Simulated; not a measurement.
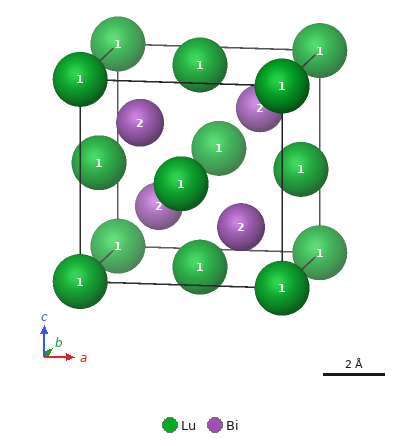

The input geometry (spheres-only view of the cell 4 times as large as that of the calculation, set on its symmetry axes, seen slightly off an axis; atoms are numbered from 1 in the order of the input). An atom can appear more than once, as a periodic image.

## Single-point calculation, with input and output: LuBi

System: LuBi (F-43m, 2 atoms in the cell).
Method: DFT PBEsol, scalar-relativistic, plane waves, PAW, no spin polarisation.

The structure was built on a prototype by a generator; it need not be a known phase. It belongs to a series of runs on one base structure; here: volume 39.497 Å³/atom. Figures and captions count atoms from 1; the log counts them from 0 in places.

Input:
```yaml
crystal:
  lattice:
    - [0.0, 3.4055495181, 3.4055495181]
    - [3.4055495181, 0.0, 3.4055495181]
    - [3.4055495181, 3.4055495181, 0.0]
  atoms:
    - { symbol: Lu, position: [0.0, 0.0, 0.0] }
    - { symbol: Bi, position: [0.25, 0.25, 0.25] }
basis:
  ecutwfc: 420
  ecutrho_ratio: 4
kpoints:
  mp_grid: { grid: [10, 10, 10] }
hamiltonian:
  xc: pbesol
scf:
  occupations: { method: gaussian, width: 0.05 }
output:
  forces: true
  stress: true
  eigenvalues: true
```

Machine: 4 threads of Arm Neoverse V1, 24 GiB of memory available, shared host.

Run as:
```bash
dft run input.yaml --threads 4 --pin off --max-ram 8192MiB --backend cpu --events-out ev --progress --plain --runs-dir out
```

Output:
```
Engine: dft, aarch64-unknown-linux-gnu
Pseudopotentials: kind: paw
Pseudopotential: Lu, paw, valence charge 25, recommended cutoff 420 eV (normal), Lu.paw
Pseudopotential: Bi, paw, valence charge 15, recommended cutoff 420 eV (normal), Bi.paw
Functional definition: PBEsol
  exchange = pbesol_x
  correlation = pbesol_c
Crystal: 2 atoms, lattice volume = 78.994 Å³
Basis set: ecut = 420 eV, 1471 PW (Γ), exchange–correlation on 72×72×72 points (8 copies of the dense FFT grid, shifted against one another)
Bands: 24, of which v1, the nominal top of the filled ones, is band 20 counted from 1 (19 counted from 0)
Symmetry: 24 space group operations
Space group: F-43m (ITA 216), of the structure as read, at distance tolerance 4.3e-5 Å
k-points: 47 of 1000 (time reversal used)
Non-local potential: Lu, projectors of the file, l = 0: 3, l = 1: 2, l = 2: 2, l = 3: 3
Non-local potential: Bi, projectors of the file, l = 0: 2, l = 1: 2, l = 2: 2, l = 3: 2
PAW form: soft (Blöchl's): semilocal exchange-correlation on the pseudo side does not see the compensation charge
PAW frozen core: Lu, regenerated for the run's functional, and the local potential with it (the file was generated under x = pbe(κ = 0.804, μ = 0.2195149727645171), c = pbe(β = 0.06672455060314922))
PAW frozen core: Bi, regenerated for the run's functional, and the local potential with it (the file was generated under x = pbe(κ = 0.804, μ = 0.2195149727645171), c = pbe(β = 0.06672455060314922))
PAW one-centre angular grid: Lu, 590 points (default); XC on 64 Gauss nodes
PAW one-centre angular grid: Bi, 590 points (default); XC on 64 Gauss nodes
Initial density: superposition of atomic densities (neutral atoms: chi_scale 0, normalization atom), corrected by the library's trained network
Initial wavefunctions: pseudopotential atomic-orbital guess
Functional: x = pbesol(κ = 0.804, μ = 0.12345679012345678), c = pbesol(β = 0.046)
SCF iter   1: F=—  HF=-26853.883075 eV  |F-HF|=—  |Δ(HF+E_count)|=         —  Δρ=2.92e-3  dr2=1.18e-2  ethr=1.77e-3  ⟨swp⟩=5.5  Hψ=5615  notcnv=0
preconditioner: auto → none  [insulator: Δε(μ)=1.355 eV  Ē_g=15.225 eV  σ=0.050 eV  W_gap=1.00  n_scr=14 (ndim 8)  ℏωp=25.8 eV  f_vac=0.148  D(μ)=0.00/eV (n_scr^D=0)  ε∞_Penn≈3.9]
SCF iter   2: F=—  HF=-26853.879965 eV  |F-HF|=—  |Δ(HF+E_count)|=   3.11e-3  Δρ=1.31e-3  dr2=1.31e-3  ethr=2.95e-5  ⟨swp⟩=3.0  Hψ=2963  notcnv=0
SCF iter   3: F=—  HF=-26853.880304 eV  |F-HF|=—  |Δ(HF+E_count)|=   3.39e-4  Δρ=6.24e-4  dr2=3.13e-4  ethr=3.28e-6  ⟨swp⟩=3.0  Hψ=2595  notcnv=0
SCF iter   4: F=—  HF=-26853.880149 eV  |F-HF|=—  |Δ(HF+E_count)|=   1.55e-4  Δρ=3.06e-4  dr2=6.48e-5  ethr=7.83e-7  ⟨swp⟩=3.0  Hψ=2671  notcnv=0
SCF iter   5: F=—  HF=-26853.880158 eV  |F-HF|=—  |Δ(HF+E_count)|=   9.00e-6  Δρ=7.22e-5  dr2=6.92e-6  ethr=1.62e-7  ⟨swp⟩=2.1  Hψ=2078  notcnv=0
SCF iter   6: F=—  HF=-26853.880157 eV  |F-HF|=—  |Δ(HF+E_count)|=   1.54e-6  Δρ=1.66e-5  dr2=1.08e-7  ethr=1.73e-8  ⟨swp⟩=2.4  Hψ=2175  notcnv=0
SCF iter   7: F=-26853.880157 eV  HF=-26853.880157 eV  |F-HF|=1.02e-8  |Δ(HF+E_count)|=   1.15e-8  Δρ=4.52e-6  dr2=1.42e-8  ethr=2.50e-10  ⟨swp⟩=9.1  Hψ=7731  notcnv=0
SCF 1 converged in 7 iterations: F = -26853.880157 eV  dr2 = 1.42e-8
  greatest PAW one-centre occupation: 0.998 electrons in one spin orbital (limit 2), on the Lu atom at site 0 (counted from 0), in its partial waves of l = 0
```

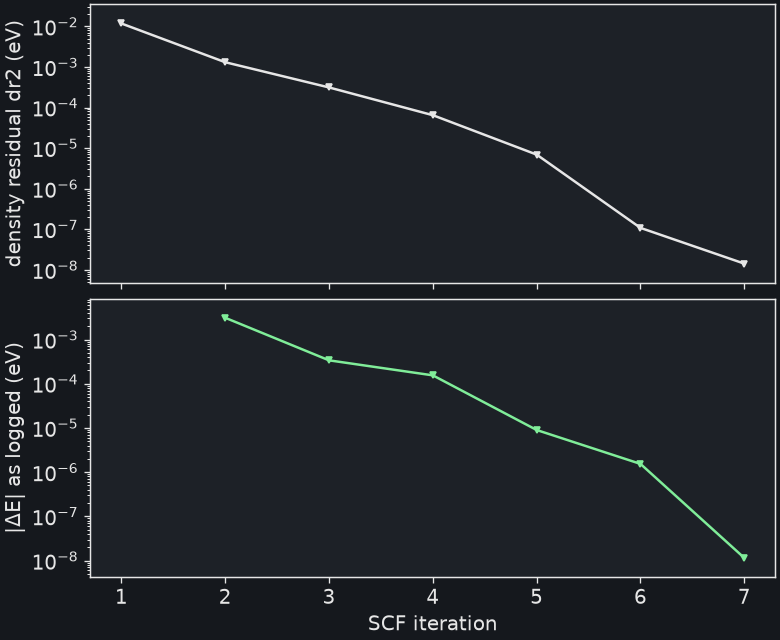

Convergence of the self-consistent field: density residual dr2 and size of the energy change against the SCF iteration. The residual falls at every step.

```
SCF converged after 7 iterations
Free energy (F): -26853.880157 eV
Harris-Foulkes:  -26853.880157 eV  (|F-HF|=1.02e-8)
Internal energy: -26853.880157 eV  (E = F + TS)
E sigma→0 (E₀):  -26853.880157 eV
Fermi energy:    8.196060 eV
--- Per-component energies (eV) ---
  E_band       = -268.373145
  E_kinetic    = 722.301365
  E_local      = -9871.942817  (includes V_loc(G=0)·N_el)
  E_nonlocal   = 1142.103708
  E_hartree    = 4038.682795
  E_xc         = -365.107568
  E_vxc        = -399.763764  (∫ρ·V_xc dr)
  E_paw        = -17765.870718  (= ΣΔE_a)
  E_vpaw       = 61.571767  (= ΣTr[D̂ρ^β])
  E_aug_tail   = -0.000437  (compensation charges beyond the density's cutoff)
  E_ewald      = -4755.328404
  E_core_change = 1.281920  (= ΣΔE_core)
  E_smearing   = -0.000000  (= −TS)
  E_closure    = -0.000000  (closes the sum)
  Σ components = -26853.880157   (vs F -26853.880157, Δ=0.00e0)
--- Forces (eV/Å), atoms counted from 1 ---
  atom   1  Lu     0.00000000    -0.00000000     0.00000000
  atom   2  Bi    -0.00000000     0.00000000    -0.00000000
  max |Σ_I F_I| component: 1.30e-16 eV/Å
--- Stress (GPa, compression-positive) ---
        1.052772       0.000000       0.000000
       -0.000000       1.052772       0.000000
       -0.000000       0.000000       1.052772
  P = ⅓ Tr σ = 1.0528 GPa (10.528 kbar)
--- Band table (eV; the first three rows and the last of 47) ---
  k-point 0: bands = ["-48.4668", "-19.1528", "-19.1528", "-19.1528", "-13.1939", "-13.1939", "-13.1939", "-13.1824", "-13.1824", "-2.2906", "2.8021", "2.8021", "2.8021", "2.8179", "2.8179", "2.8179", "2.8302", "7.0875", "7.0875", "7.0875", "9.4272", "10.6034", "10.6034", "14.3672"]
  k-point 1: bands = ["-48.4668", "-19.1534", "-19.1527", "-19.1527", "-13.1964", "-13.1948", "-13.1948", "-13.1818", "-13.1818", "-2.2417", "2.8023", "2.8026", "2.8026", "2.8173", "2.8173", "2.8179", "2.8306", "6.7512", "7.1139", "7.1139", "9.8944", "10.5484", "10.5484", "13.5309"]
  k-point 2: bands = ["-48.4667", "-19.1550", "-19.1526", "-19.1526", "-13.2029", "-13.1968", "-13.1968", "-13.1807", "-13.1807", "-2.1096", "2.8030", "2.8037", "2.8037", "2.8158", "2.8158", "2.8180", "2.8307", "6.1603", "7.1779", "7.1779", "10.4656", "10.4656", "10.7882", "12.2821"]
  k-point 46: bands = ["-48.4666", "-19.1582", "-19.1551", "-19.1522", "-13.2200", "-13.2078", "-13.2057", "-13.1789", "-13.1779", "-1.5374", "2.7968", "2.8074", "2.8117", "2.8136", "2.8139", "2.8161", "2.8212", "5.5938", "6.4169", "7.3364", "9.1438", "10.5484", "10.8335", "11.4602"]
```

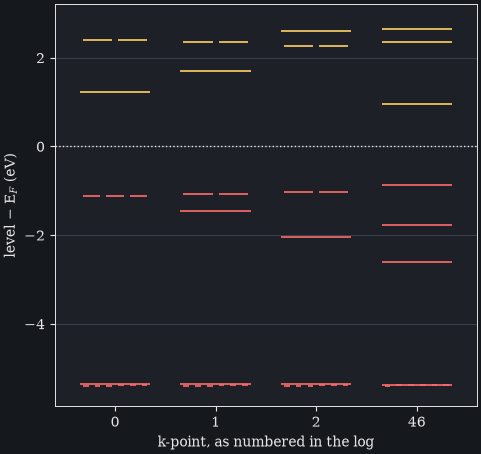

Kohn–Sham levels near the Fermi level (dotted) at the few k-points that the log prints; levels within 0.02 eV of each other stand side by side. Among these points the highest filled and lowest empty levels are 1.81 eV apart; the gap on the full mesh, 1.39 eV, has an edge at a point that isn't printed.

Summary:

| quantity | value |
| --- | --- |
| outcome | converged |
| space group (tolerance 0.01 Å) | F-43m (216) |
| electrons treated | 40 |
| free energy | −26853.8802 eV |
| Fermi energy | 8.196 eV |
| gap on the k-point mesh | 1.39 eV |
| pressure | 1.05 GPa |
| largest force (length of the vector) | under 0.001 eV/Å |
| wall time | 3.1 s (CPU time 12 s) |
| peak memory | 0.46 GiB |

Remarks:

Spin–orbit coupling is left out, which matters for Bi.
